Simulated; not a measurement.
# States layer by layer in two layers of 1T-BiSeBr

The density of states of two layers of 1T-BiSeBr, projected onto the atoms of each layer (r²SCAN-D4, 18 × 18 k-points in the plane). Symbols along the top name the layers, the dashed line is the valence edge. The brightest or darkest 1 % of values share one colour.

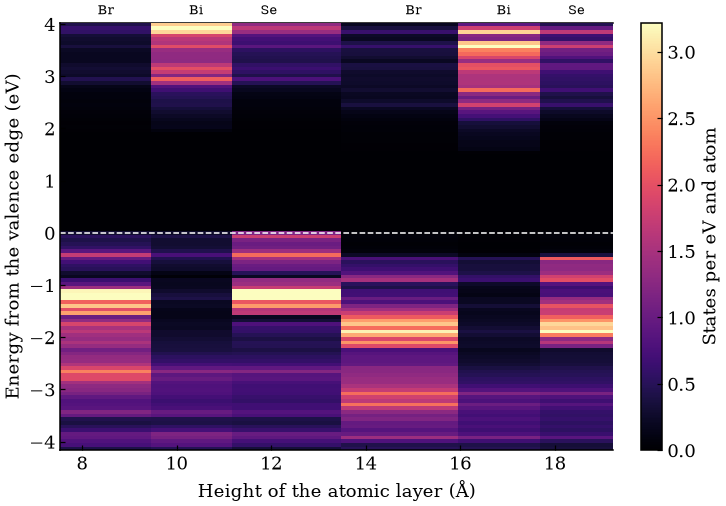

On this mesh of k-points the gap is 1.55 eV, and no layer has states in it. In the top 1 eV of the valence band the Se layer at 12.0 Å has the most states per atom (1.19 per eV), in the lowest 1 eV of the conduction band the Bi layer at 16.9 Å (0.54). Only some of the empty bands were computed, so the map stops below the last of them and may lack states near its top. Spin–orbit coupling is left out. The sheet is a model: the run doesn't tell whether it can be made.

Measured cost: 2.4 min on 4 threads of Arm Neoverse N1, shared host (SCF and DOS, r2SCAN-D4, BiSeBr, 6 atoms, k-mesh 18×18×1, cutoff 500 eV).
